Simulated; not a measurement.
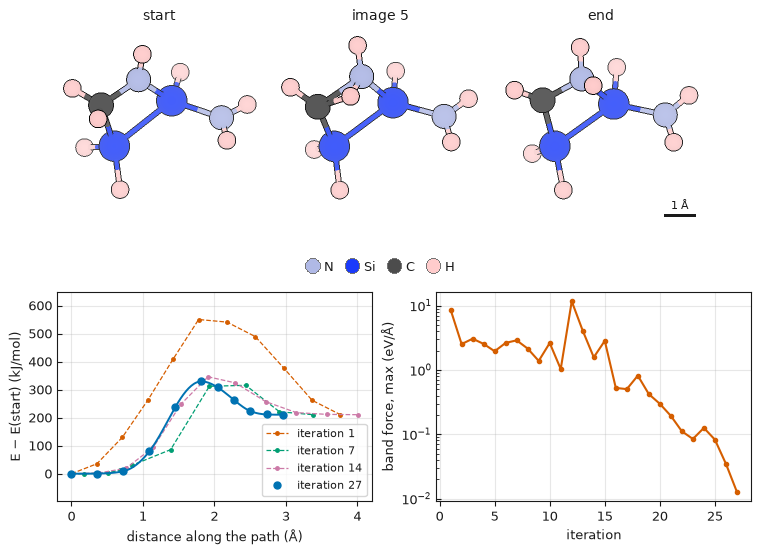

NEB run on CH8N2Si2. Images are numbered from 0 (start) to 10 (end). The plot follows the band through its iterations. A ball-and-stick model, seen at a tilt.

The calculation used an electronic-structure code, RKS PBE0-D4/6-31G. Run with 9 movable images; climbing image; force threshold 0.03 eV/Å; iteration limit 46; starting path through a guess of the saddle point.

**Did the band converge, and can the barrier be trusted?**

The result is final at these settings. The band converged in 27 iterations. The largest component of the band force went from 8.6 to 0.013 eV/Å. The climbing image converged on the top of the path. Its vibrational analysis gives one imaginary mode (1446i cm⁻¹), as a transition state must have. The first iteration put the highest image at 550.1 kJ/mol. The energy climbs by 329.3 kJ/mol to image 5 and then falls by 118.8 kJ/mol, so the end point sits at +210.5 kJ/mol.

Cost: 11 min on 1 thread of Intel(R) Xeon(R) 6975P-C (Granite Rapids) (shared host), peak memory 0.18 GiB.
